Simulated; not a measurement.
# MnCuSe2 (NaFeO2 type): one cell under locks on the spin, part 2 of 4

What does it cost to force the spins of MnCuSe2 (NaFeO2 type) into other sizes and orders? Cell and atoms stay fixed. This structure was made by substitution into a known type, so it needn't be the compound's stable form.

DFT PBEsol+U (U_eff = 8 eV on Cu d, Mn d), plane waves, PAW.

**3. Ferromagnetic start, free, natural orbitals of the symmetric run filled by rank**

Input file input.yaml:

```yaml
crystal:
  lattice:
    - [1.89619309, 1.09476759, 6.8839045]
    - [-1.89619309, -1.09476759, 13.767809]
    - [0.0, -4.37907036, 13.767809]
  atoms:
    - { symbol: Cu, position: [0.5, 0.5, 0.0], spin: 1.0 }
    - { symbol: Mn, position: [0.0, 0.0, 0.0], spin: 5.0 }
    - { symbol: Se, position: [0.2667, 0.2667, 0.0] }
    - { symbol: Se, position: [0.7333, 0.7333, 0.0] }
    - { symbol: Cu, position: [0.5, 0.5, 0.5], spin: 1.0 }
    - { symbol: Mn, position: [0.0, 0.0, 0.5], spin: 5.0 }
    - { symbol: Se, position: [0.2667, 0.2667, 0.5] }
    - { symbol: Se, position: [0.7333, 0.7333, 0.5] }
basis:
  ecutwfc: 420
  ecutrho_ratio: 4
kpoints:
  mp_grid: { grid: [6, 6, 6] }
hamiltonian:
  xc: pbesol
  hubbard:
    sites:
      - { site: 0, l: d, u_eff: 8.0, starting_ns: [{ spin: up, occupation_matrix: s0up }, { spin: down, occupation_matrix: s0down }] }
      - { site: 1, l: d, u_eff: 8.0, starting_ns: [{ spin: up, occupation_matrix: s1up }, { spin: down, occupation_matrix: s1down }] }
      - { site: 4, l: d, u_eff: 8.0, starting_ns: [{ spin: up, occupation_matrix: s4up }, { spin: down, occupation_matrix: s4down }] }
      - { site: 5, l: d, u_eff: 8.0, starting_ns: [{ spin: up, occupation_matrix: s5up }, { spin: down, occupation_matrix: s5down }] }
    occupation_matrices:
      s0up:
        matrix:
          - [0.97, 0.0, 0.0, 0.0, 0.0]
          - [0.0, 0.97, 0.0, 0.0, 0.0]
          - [0.0, 0.0, 0.97, 0.0, 0.0]
          - [0.0, 0.0, 0.0, 0.97, 0.0]
          - [0.0, 0.0, 0.0, 0.0, 0.97]
      s0down:
        matrix:
          - [0.97, 0.00091, 0.0, 0.0, -0.00026]
          - [0.00091, 0.09191, -0.00183, 0.00091, 0.25127]
          - [0.0, -0.00183, 0.97, 0.0, 0.00052]
          - [0.0, 0.00091, 0.0, 0.97, -0.00026]
          - [-0.00026, 0.25127, 0.00052, -0.00026, 0.8981]
      s1up:
        matrix:
          - [0.97, 0.0, 0.0, 0.0, 0.0]
          - [0.0, 0.97, 0.0, 0.0, 0.0]
          - [0.0, 0.0, 0.97, 0.0, 0.0]
          - [0.0, 0.0, 0.0, 0.97, 0.0]
          - [0.0, 0.0, 0.0, 0.0, 0.97]
      s1down:
        matrix:
          - [0.02, 0.0, 0.0, 0.0, 0.0]
          - [0.0, 0.02, 0.0, 0.0, 0.0]
          - [0.0, 0.0, 0.02, 0.0, 0.0]
          - [0.0, 0.0, 0.0, 0.02, 0.0]
          - [0.0, 0.0, 0.0, 0.0, 0.02]
      s4up:
        matrix:
          - [0.97, 0.0, 0.0, 0.0, 0.0]
          - [0.0, 0.97, 0.0, 0.0, 0.0]
          - [0.0, 0.0, 0.97, 0.0, 0.0]
          - [0.0, 0.0, 0.0, 0.97, 0.0]
          - [0.0, 0.0, 0.0, 0.0, 0.97]
      s4down:
        matrix:
          - [0.97, 0.00091, 0.0, 0.0, -0.00026]
          - [0.00091, 0.09191, -0.00183, 0.00091, 0.25127]
          - [0.0, -0.00183, 0.97, 0.0, 0.00052]
          - [0.0, 0.00091, 0.0, 0.97, -0.00026]
          - [-0.00026, 0.25127, 0.00052, -0.00026, 0.8981]
      s5up:
        matrix:
          - [0.97, 0.0, 0.0, 0.0, 0.0]
          - [0.0, 0.97, 0.0, 0.0, 0.0]
          - [0.0, 0.0, 0.97, 0.0, 0.0]
          - [0.0, 0.0, 0.0, 0.97, 0.0]
          - [0.0, 0.0, 0.0, 0.0, 0.97]
      s5down:
        matrix:
          - [0.02, 0.0, 0.0, 0.0, 0.0]
          - [0.0, 0.02, 0.0, 0.0, 0.0]
          - [0.0, 0.0, 0.02, 0.0, 0.0]
          - [0.0, 0.0, 0.0, 0.02, 0.0]
          - [0.0, 0.0, 0.0, 0.0, 0.02]
    ns_hold: { iters: 10 }
scf:
  occupations: { method: gaussian, width: 0.05 }
  lower_state_search: "off"
  max_iter: 150
output:
  forces: true
  stress: true
  eigenvalues: true
  populations: true
  hubbard:
    sites:
      - { site: 0, l: d }
      - { site: 1, l: d }
      - { site: 4, l: d }
      - { site: 5, l: d }
  write_density: true
  write_potential: true
  elf: true
  volumetric_format: npy
magnetization:
  spin_polarized: true
```

The typed matrices put 0.97 on the chosen orbitals and 0.02 on the others, and are held for 10 cycles.

Started as:

```console
$ dft run input.yaml --threads 4 --pin off --max-ram 6144MiB --backend cpu --events-out ev --progress --plain --runs-dir out
```

The program printed:

```text
Warning: crystal.symmetry: narrowed to the stabiliser of the occupation matrices — unitary ops 8 → 4; lowered by the specified shells (site 0, l: d), (site 4, l: d); largest admitted image defect 4.4e-16, smallest excluded 6.6e-1 — at a splitting's scale: the group the occupation matrices' own texture admits
Warning: RAYON_NUM_THREADS=4 ignored (pool sized by the plan → 4); use --threads N
basis.fft_grid_basis auto: the FFT boxes are laid along the combinations [[1, 0, 0], [-2, 1, 0], [0, -1, 1]] of the cell's own vectors, 7.224, 6.569 and 3.792 Å long. The dense box has 50×45×27 points. Along the cell's own vectors, as sized, it would have 50×96×100, 7.90 times as many. Of the 8 symmetry operations that the crystal satisfies within crystal.symmetry.tolerance (time reversal apart; of a slab, those that keep its plane) the dense box along the cell's own vectors carries 4, and the one as laid loses 2 of those. basis.fft_grid_basis: typed keeps the cell's own vectors: state it where this run's energies or levels are differenced outside the engine with another run's, or held beside a run that keeps those vectors. Those combinations have planes normal to reciprocal vector 3, as the cell's own vectors have. Each planar average written beside output.write_density, output.write_potential has a row for each plane of the box: 27. The volumetric files lie along those combinations, not along the cell's own vectors: a cube or XSF file states them, and fields.json those of NumPy files.
Cu: projections on atomic orbitals take those of the free atom [Ne] 3s2 3p6 3d10 4s1, of charge +0.00 (hamiltonian.pseudopotentials.projection_atoms); the dataset's partial waves leave at most 2.0e-6 of an orbital's norm unspanned inside its sphere
Mn: projections on atomic orbitals take those of the free atom [Ne] 3s2 3p6 3d5 4s2, of charge +0.00 (hamiltonian.pseudopotentials.projection_atoms); the dataset's partial waves leave at most 9.0e-7 of an orbital's norm unspanned inside its sphere
Se: projections on atomic orbitals take those of the free atom [Ar] 3d10 4s2 4p4, of charge +0.00 (hamiltonian.pseudopotentials.projection_atoms); the dataset's partial waves leave at most 2.3e-6 of an orbital's norm unspanned inside its sphere
[... 8 set-up lines as earlier in the session ...]
Crystal: 8 atoms, lattice volume = 171.483 Å³
Basis set: ecut = 420 eV, 3359 PW (Γ), FFT grids on a1, −2a1+a2, −a2+a3, exchange–correlation on 100×90×54 points (8 copies of the dense FFT grid, shifted against one another)
Bands: 87, of which v1, the nominal top of the filled ones, is band 66 counted from 1 (65 counted from 0)
Symmetry: 4 space group operations
k-points: 112 of 216
[... 11 set-up lines as earlier in the session ...]
Starting moments: Σ|m| = 12 μB on 4 of 8 sites
[... 2 set-up lines as earlier in the session ...]
SCF iter   1: F=—  HF=-42611.617306 eV  |F-HF|=—  |Δ(HF+E_count)|=         —  Δρ=9.27e-2 (↑6.15e-2 ↓9.27e-2)  dr2=6.10e1  dr2_m=9.03e-1  M=11.987 μB ∫|m|=12.052 μB  β_m=0.30  ethr=3.10e-3  ⟨swp⟩=5.6  Hψ=67628  notcnv=0  defer=104
preconditioner: auto → Resta (q_TF=auto, 2.612 Å⁻¹)  ε∞=5.2  [insulator: Δε(μ)=0.090 eV  Ē_g=10.762 eV  σ=0.050 eV  W_gap=0.80  n_scr=56 (ndim 8)  ℏωp=22.0 eV  f_vac=0.029  D(μ)=0.79/eV (n_scr^D=0)  ε∞_Penn≈5.2]
spin=Collinear: Resta preconditioning applied to the charge; magnetization (m = ρ↑ − ρ↓) channel mixes plain (no charge-response kernel on spin).
SCF iter   2: F=—  HF=-42602.632794 eV  |F-HF|=—  |Δ(HF+E_count)|=    8.98e0  Δρ=3.52e-2 (↑2.23e-2 ↓3.52e-2)  dr2=1.02e1  dr2_m=3.47e-1  M=12.000 μB ∫|m|=12.042 μB  β_m=1.00  ethr=3.10e-3  ⟨swp⟩=3.2  Hψ=41895  notcnv=0  defer=2378
SCF iter   3: F=—  HF=-42601.415906 eV  |F-HF|=—  |Δ(HF+E_count)|=    1.22e0  Δρ=6.18e-2 (↑1.76e-2 ↓6.18e-2)  dr2=3.65e0  dr2_m=1.93e0  M=9.932 μB ∫|m|=10.980 μB  β_m=0.30  ethr=3.10e-3  ⟨swp⟩=2.9  Hψ=27094  notcnv=0  defer=2322
SCF iter   4: F=—  HF=-42601.570357 eV  |F-HF|=—  |Δ(HF+E_count)|=   1.54e-1  Δρ=2.92e-2 (↑1.35e-2 ↓2.92e-2)  dr2=4.00e0  dr2_m=1.46e-1  M=11.998 μB ∫|m|=12.054 μB  β_m=1.00  ethr=2.76e-3  ⟨swp⟩=2.1  Hψ=29613  notcnv=0  defer=2389
SCF iter   5: F=—  HF=-42601.100147 eV  |F-HF|=—  |Δ(HF+E_count)|=   4.70e-1  Δρ=1.66e-2 (↑1.66e-2 ↓6.30e-3)  dr2=8.32e-1  dr2_m=5.13e-2  M=11.704 μB ∫|m|=11.891 μB  β_m=0.30  ethr=2.76e-3  ⟨swp⟩=2.3  Hψ=24479  notcnv=0  defer=2298
SCF iter   6: F=—  HF=-42601.730254 eV  |F-HF|=—  |Δ(HF+E_count)|=   6.30e-1  Δρ=8.92e-2 (↑1.52e-2 ↓8.92e-2)  dr2=1.16e1  dr2_m=3.67e0  M=8.970 μB ∫|m|=10.787 μB  β_m=0.30  ethr=6.30e-4  ⟨swp⟩=3.2  Hψ=28259  notcnv=0  defer=2261
SCF iter   7: F=—  HF=-42601.192701 eV  |F-HF|=—  |Δ(HF+E_count)|=   5.38e-1  Δρ=2.39e-2 (↑4.26e-3 ↓2.39e-2)  dr2=1.00e0  dr2_m=2.25e-1  M=10.262 μB ∫|m|=11.301 μB  β_m=0.30  ethr=6.30e-4  ⟨swp⟩=2.5  Hψ=30742  notcnv=0  defer=2399
SCF iter   8: F=—  HF=-42601.164354 eV  |F-HF|=—  |Δ(HF+E_count)|=   2.83e-2  Δρ=2.96e-3 (↑2.36e-3 ↓2.96e-3)  dr2=6.80e-3  dr2_m=1.01e-2  M=10.952 μB ∫|m|=11.574 μB  β_m=1.00  ethr=6.30e-4  ⟨swp⟩=2.0  Hψ=20377  notcnv=0  defer=2385
SCF iter   9: F=—  HF=-42601.170808 eV  |F-HF|=—  |Δ(HF+E_count)|=   6.45e-3  Δρ=1.41e-3 (↑6.64e-4 ↓1.41e-3)  dr2=3.69e-3  dr2_m=1.01e-3  M=10.909 μB ∫|m|=11.580 μB  β_m=0.30  ethr=5.15e-6  ⟨swp⟩=2.1  Hψ=36222  notcnv=0  defer=2336
SCF iter  10: F=—  HF=-42601.179445 eV  |F-HF|=—  |Δ(HF+E_count)|=   8.64e-3  Δρ=4.15e-4 (↑2.45e-4 ↓4.15e-4)  dr2=2.60e-4  dr2_m=1.25e-4  M=10.956 μB ∫|m|=11.604 μB  β_m=1.00  ethr=2.80e-6  ⟨swp⟩=2.3  Hψ=23731  notcnv=0  defer=2336
[... 6 lines left out ...]
Mixer restart at iter 15: flushing history
spin-set hold released at iteration 15 (site moments' squared step at or under half its running peak, from the soft ceiling on): the magnetisation degrees of freedom join the quasi-Newton model from the next iteration; the mixer history was flushed
SCF iter  16: F=—  HF=-42605.680306 eV  |F-HF|=—  |Δ(HF+E_count)|=   5.08e-1  Δρ=1.37e-2 (↑1.37e-2 ↓1.29e-2)  dr2=1.96e-2  dr2_m=2.75e-1  M=8.060 μB ∫|m|=10.934 μB  β_m=0.65  ethr=1.97e-7  ⟨swp⟩=3.1  Hψ=39042  notcnv=0  defer=2509
SCF iter  17: F=—  HF=-42606.337507 eV  |F-HF|=—  |Δ(HF+E_count)|=   6.57e-1  Δρ=1.03e-2 (↑7.93e-3 ↓1.03e-2)  dr2=3.49e-1  dr2_m=5.28e-3  M=8.000 μB ∫|m|=11.077 μB  β_m=0.48  ethr=1.97e-7  ⟨swp⟩=4.6  Hψ=57922  notcnv=0  defer=2501
SCF iter  18: F=—  HF=-42606.238308 eV  |F-HF|=—  |Δ(HF+E_count)|=   9.92e-2  Δρ=2.86e-3 (↑9.14e-4 ↓2.86e-3)  dr2=8.01e-3  dr2_m=4.72e-3  M=8.000 μB ∫|m|=11.070 μB  β_m=0.48  ethr=1.97e-7  ⟨swp⟩=4.2  Hψ=57640  notcnv=0  defer=2542
SCF iter  19: F=—  HF=-42606.250326 eV  |F-HF|=—  |Δ(HF+E_count)|=   1.20e-2  Δρ=9.51e-4 (↑5.75e-4 ↓9.51e-4)  dr2=2.51e-3  dr2_m=1.72e-4  M=8.000 μB ∫|m|=11.064 μB  β_m=0.74  ethr=1.97e-7  ⟨swp⟩=2.0  Hψ=32412  notcnv=0  defer=2540
SCF iter  20: F=—  HF=-42606.250827 eV  |F-HF|=—  |Δ(HF+E_count)|=   5.02e-4  Δρ=2.56e-4 (↑1.02e-4 ↓2.56e-4)  dr2=1.05e-4  dr2_m=2.82e-5  M=8.001 μB ∫|m|=11.069 μB  β_m=0.68  ethr=1.97e-7  ⟨swp⟩=2.1  Hψ=32867  notcnv=0  defer=2540
SCF iter  21: F=—  HF=-42606.250844 eV  |F-HF|=—  |Δ(HF+E_count)|=   1.65e-5  Δρ=1.32e-4 (↑6.55e-5 ↓1.32e-4)  dr2=3.53e-5  dr2_m=7.90e-6  M=8.000 μB ∫|m|=11.070 μB  β_m=0.84  ethr=7.96e-8  ⟨swp⟩=2.0  Hψ=26427  notcnv=0  defer=2540
SCF iter  22: F=—  HF=-42606.250851 eV  |F-HF|=—  |Δ(HF+E_count)|=   6.95e-6  Δρ=6.29e-5 (↑2.20e-5 ↓6.29e-5)  dr2=7.72e-6  dr2_m=1.75e-6  M=8.000 μB ∫|m|=11.071 μB  β_m=0.87  ethr=2.68e-8  ⟨swp⟩=1.7  Hψ=19691  notcnv=0  defer=2540
SCF iter  23: F=—  HF=-42606.250851 eV  |F-HF|=—  |Δ(HF+E_count)|=   3.84e-8  Δρ=1.20e-5 (↑7.62e-6 ↓1.20e-5)  dr2=2.98e-7  dr2_m=1.12e-7  M=8.000 μB ∫|m|=11.071 μB  β_m=0.81  ethr=5.85e-9  ⟨swp⟩=2.2  Hψ=26330  notcnv=0  defer=2540
SCF iter  24: F=-42606.250851 eV  HF=-42606.250851 eV  |F-HF|=1.31e-8  |Δ(HF+E_count)|=   4.47e-8  Δρ=3.45e-6 (↑3.45e-6 ↓3.43e-6)  dr2=3.69e-8  dr2_m=2.59e-9  M=8.000 μB ∫|m|=11.071 μB  ethr=7.58e-11  ⟨swp⟩=12.6  Hψ=151553  notcnv=0
WARN: hamiltonian.hubbard: on 2 of 8 specified blocks the occupation matrix of this SCF's result fails the test of the specified filling. At site 0 ↓ (sites count from 0 in the list of atoms of the cell that this SCF solves) the least filled combination of the orbitals specified full has occupation 0.998, and the fullest combination of the orbitals specified empty has occupation 0.998; the filling counts as kept where the first is at least 0.75 and exceeds the second by more than 0.25. The same holds at site 4 ↓. The state of this SCF's result may not hold the specified filling, though these bounds can also misjudge a state that does. This warning does not say which state is lower in energy, or whether the specified filling is a self-consistent state at all; see hamiltonian.hubbard.sites[].starting_ns, Limitations, and scf.initial_density.shell_occupations in the input reference
SCF 1 converged in 24 iterations: F = -42606.250851 eV  dr2 = 3.69e-8
SCF converged after 24 iterations
Magnetization: 8.0004 μB (70.0002 up, 61.9998 down)
Absolute magnetization: 11.0060 μB (∫|ρ↑−ρ↓|, with the PAW one-centre terms)
Spin contamination: 1.4282 ħ² per cell (⟨S²⟩ above its minimum at these occupations)
Per-site moments (μB) at R_I (Å): [(0.006826826570298851, 1.241744274934926), (4.406635972706173, 1.0667488391077709), (-0.2740456206746839, 1.0667488391077713), (-0.2740456206746836, 1.0667488391077709), (0.0068268265702985526, 1.241744274934926), (4.406635972706174, 1.0667488391077709), (-0.2740456206746845, 1.0667488391077713), (-0.2740456206746839, 1.0667488391077709)]
Free energy (F): -42606.250851 eV
Harris-Foulkes:  -42606.250851 eV  (|F-HF|=1.31e-8)
Internal energy: -42606.248289 eV  (E = F + TS)
E sigma→0 (E₀):  -42606.249570 eV
Entropy (-TS):   -0.002562 eV (-0.320 meV/atom)
Fermi energy:    8.511430 eV
--- Per-component energies (eV) ---
  E_band       = -3200.636633
  E_kinetic    = 1667.604720
  E_local      = -24213.285912  (includes V_loc(G=0)·N_el)
  E_nonlocal   = -1033.786045
  E_hartree    = 11051.587698
  E_xc         = -801.598181
  E_vxc        = -892.615258  (∫ρ·V_xc dr)
  E_hubbard    = 2.966034  (on-site DFT+U / exact-exchange correction)
  E_vhub       = -115.408569  (the Hubbard potential's part of the band-sum identity)
  E_paw        = -13317.847260  (= ΣΔE_a)
  E_vpaw       = -716.328281  (= ΣTr[D̂ρ^β])
  E_aug_tail   = -0.002017  (compensation charges beyond the density's cutoff)
  E_ewald      = -15966.672833
  E_core_change = 4.785507  (= ΣΔE_core)
  E_smearing   = -0.002562  (= −TS)
  E_closure    = 0.000000  (closes the sum)
  Σ components = -42606.250851   (vs F -42606.250851, Δ=0.00e0)
--- Specified on-site occupations, and those of the state reported ---
  electrons in the specified blocks: 27.4000 specified, 30.3351 found
  site 0 (l=d) ↓: largest change of an orbital's occupation 0.9776; electrons 3.9000 specified, 4.9908 found; spectral distance 0.9792
  site 4 (l=d) ↓: largest change of an orbital's occupation 0.9776; electrons 3.9000 specified, 4.9908 found; spectral distance 0.9792
  site 1 (l=d) ↓: largest change of an orbital's occupation 0.0924; electrons 0.1000 specified, 0.2837 found; spectral distance 0.1307
  site 5 (l=d) ↓: largest change of an orbital's occupation 0.0924; electrons 0.1000 specified, 0.2837 found; spectral distance 0.1307
  site 0 (l=d) ↑: largest change of an orbital's occupation 0.0285; electrons 4.8500 specified, 4.9688 found; spectral distance 0.0545
  site 4 (l=d) ↑: largest change of an orbital's occupation 0.0285; electrons 4.8500 specified, 4.9688 found; spectral distance 0.0545
  site 5 (l=d) ↑: largest change of an orbital's occupation 0.0271; electrons 4.8500 specified, 4.9243 found; spectral distance 0.0468
  site 1 (l=d) ↑: largest change of an orbital's occupation 0.0271; electrons 4.8500 specified, 4.9243 found; spectral distance 0.0468
--- Forces (eV/Å), atoms counted from 1 ---
  atom   1  Cu     0.00000000     0.00000000     0.00000000
  atom   2  Mn     0.00000000     0.00000000     0.00000000
  atom   3  Se     0.01305564     0.00753141    -1.85069925
  atom   4  Se    -0.01305564    -0.00753141     1.85069925
  atom   5  Cu     0.00000000     0.00000000     0.00000000
  atom   6  Mn    -0.00000000     0.00000000     0.00000000
  atom   7  Se     0.01305564     0.00753141    -1.85069925
  atom   8  Se    -0.01305564    -0.00753141     1.85069925
  max |Σ_I F_I| component: 0.00e0 eV/Å
--- Stress (GPa, compression-positive) ---
        0.004646      -0.170641      -0.000307
       -0.170641       0.201591      -0.000157
       -0.000307      -0.000156      -3.576678
  P = ⅓ Tr σ = -1.1235 GPa (-11.235 kbar)
--- Band table (eV; the first three rows and the last of 224) ---
[... 4 lines left out ...]
Occupation matrices written to <dir>
--- Löwdin populations: 8 sites ---
  site symbol       q [e]    m [muB]
     0     Cu     18.5376     0.0461
     1     Mn     13.8238     4.6984
     2     Se     16.6979    -0.3999
     3     Se     16.6979    -0.3999
     4     Cu     18.5376     0.0461
     5     Mn     13.8238     4.6984
     6     Se     16.6979    -0.3999
     7     Se     16.6979    -0.3999
  spilling = 0.003679 (of n_electrons = 132.000000)
--- Occupation matrices: 4 shells (run DFT+U table (all-electron-ortho-atomic); ε = 2.41e-3) ---
  Cu0 d_3D: site group D3d (-3m); on the run's cell C2h (2/m)
  Cu0 d_3D up     Tr n = 4.9688  λ = 0.987 0.988 0.998 0.998 0.998  [2× yz 0.40 Eg(1.00)/Ag(0.50) | 3× z2 0.33 Eg(0.67)/Ag(0.67)]
  Cu0 d_3D dn     Tr n = 4.9908  λ = 0.998 0.998 0.998 0.999 0.999  [5× z2 0.20 Eg(0.80)/Ag(0.60)]
  specified occupation → Cu0 d_3D up: matrix, ‖Δ‖_F = 0.0545, Tr Δ = -0.1188, displaced = 0.0594, d_λ = 0.0545; orbital distance = 0.0000
  specified occupation → Cu0 d_3D dn: matrix, ‖Δ‖_F = 0.9792, Tr Δ = -1.0908, displaced = 0.5454, d_λ = 0.9792; orbital distance = 0.8944
  Mn1 d_3D: site group D3d (-3m); on the run's cell C2h (2/m)
  Mn1 d_3D up     Tr n = 4.9243  λ = 0.965 0.968 0.997 0.997 0.997  [xz 0.48 (Eg 1.00) Eg(1.00)/Ag(1.00) | yz 0.47 (Eg 1.00) Eg(1.00)/Bg(1.00) | 3× z2 0.33 (T2g 1.00) Eg(0.67)/Ag(0.67)]
  Mn1 d_3D dn     Tr n = 0.2837  λ = 0.018 0.020 0.020 0.112 0.112  [3× z2 0.33 (T2g 1.00) Eg(0.67)/Ag(0.67) | 2× yz 0.31 (Eg 1.00) Eg(1.00)/Ag(0.50)]
  specified occupation → Mn1 d_3D up: matrix, ‖Δ‖_F = 0.0468, Tr Δ = -0.0743, displaced = 0.0435, d_λ = 0.0468; orbital distance = 0.0000
  specified occupation → Mn1 d_3D dn: matrix, ‖Δ‖_F = 0.1307, Tr Δ = -0.1837, displaced = 0.0937, d_λ = 0.1307; orbital distance = 0.0000
  Cu4 d_3D: site group D3d (-3m); on the run's cell C2h (2/m)
  Cu4 d_3D up     Tr n = 4.9688  λ = 0.987 0.988 0.998 0.998 0.998  [2× yz 0.40 Eg(1.00)/Ag(0.50) | 3× z2 0.33 Eg(0.67)/Ag(0.67)]
  Cu4 d_3D dn     Tr n = 4.9908  λ = 0.998 0.998 0.998 0.999 0.999  [5× z2 0.20 Eg(0.80)/Ag(0.60)]
  specified occupation → Cu4 d_3D up: matrix, ‖Δ‖_F = 0.0545, Tr Δ = -0.1188, displaced = 0.0594, d_λ = 0.0545; orbital distance = 0.0000
  specified occupation → Cu4 d_3D dn: matrix, ‖Δ‖_F = 0.9792, Tr Δ = -1.0908, displaced = 0.5454, d_λ = 0.9792; orbital distance = 0.8944
  Mn5 d_3D: site group D3d (-3m); on the run's cell C2h (2/m)
  Mn5 d_3D up     Tr n = 4.9243  λ = 0.965 0.968 0.997 0.997 0.997  [xz 0.48 (Eg 1.00) Eg(1.00)/Ag(1.00) | yz 0.47 (Eg 1.00) Eg(1.00)/Bg(1.00) | 3× z2 0.33 (T2g 1.00) Eg(0.67)/Ag(0.67)]
  Mn5 d_3D dn     Tr n = 0.2837  λ = 0.018 0.020 0.020 0.112 0.112  [3× z2 0.33 (T2g 1.00) Eg(0.67)/Ag(0.67) | 2× yz 0.31 (Eg 1.00) Eg(1.00)/Ag(0.50)]
  specified occupation → Mn5 d_3D up: matrix, ‖Δ‖_F = 0.0468, Tr Δ = -0.0743, displaced = 0.0435, d_λ = 0.0468; orbital distance = 0.0000
  specified occupation → Mn5 d_3D dn: matrix, ‖Δ‖_F = 0.1307, Tr Δ = -0.1837, displaced = 0.0937, d_λ = 0.1307; orbital distance = 0.0000
  Tr n, λ and their labels are of the run-group-symmetrised matrices; stabiliser: 8 of 16 elements of G0×{1,Θ} (closed), max defect 1.6e-6 at τ = 5.1e-4
```

Wall time 6.1 min (4 threads of Arm Neoverse N1, shared host); peak memory 2.7 GiB.

It ends with no gap, pressure -1.1 GPa, moments in spheres Mn 4.41; Se -0.27 μB, largest force component 1.85 eV/Å, 4 symmetry operations imposed. The program reports that the typed filling wasn't kept.

The shells' filling, with natural orbitals sorted by occupation:

| shell | channel | electrons | over 0.8 | 0.2 to 0.8 | under 0.2 |
| --- | --- | --- | --- | --- | --- |
| Cu 3d (atom 1) | up | 4.97 | 5 | 0 | 0 |
| Cu 3d (atom 1) | down | 4.99 | 5 | 0 | 0 |
| Mn 3d (atom 2) | up | 4.92 | 5 | 0 | 0 |
| Mn 3d (atom 2) | down | 0.28 | 0 | 0 | 5 |

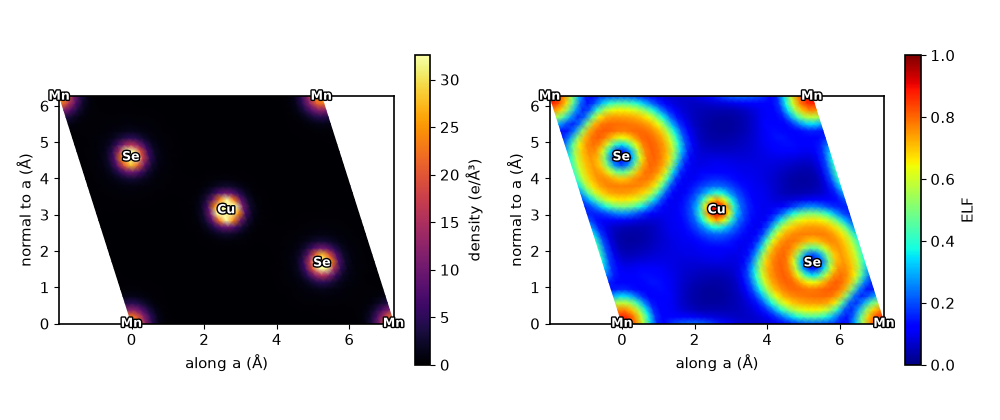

Density (left) and ELF (right) in a lattice plane of the grid's cell (edges 7.22 and 6.57 Å, at 0.000 of the third edge), which holds Cu and Mn and Se. Only atoms in the plane are labelled; the density scale stops at 32.56 e/Å³. Both are smooth fields of the valence electrons: close to the nuclei they are not physical.

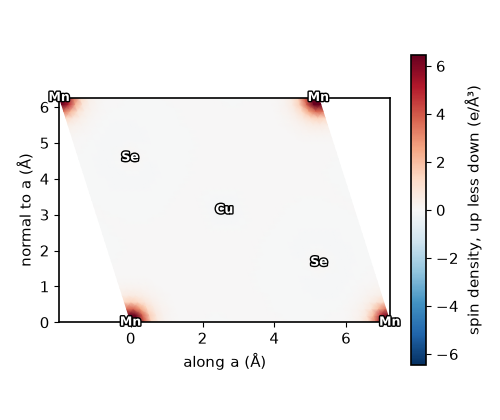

Spin density in a lattice plane of the grid's cell (edges 7.22 and 6.57 Å, at 0.000 of the third edge), which holds Cu and Mn and Se.

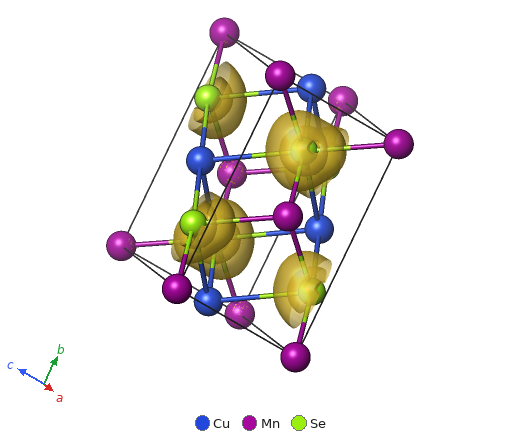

Surface of ELF = 0.75, drawn in one cell.

The highest ELF values outside the cores: 0.82 on the Se–Mn line, 0.9 Å from Se; 0.81 in the shell around Se, 0.9 Å from Se.

(Part 2 of 4 ends here.)
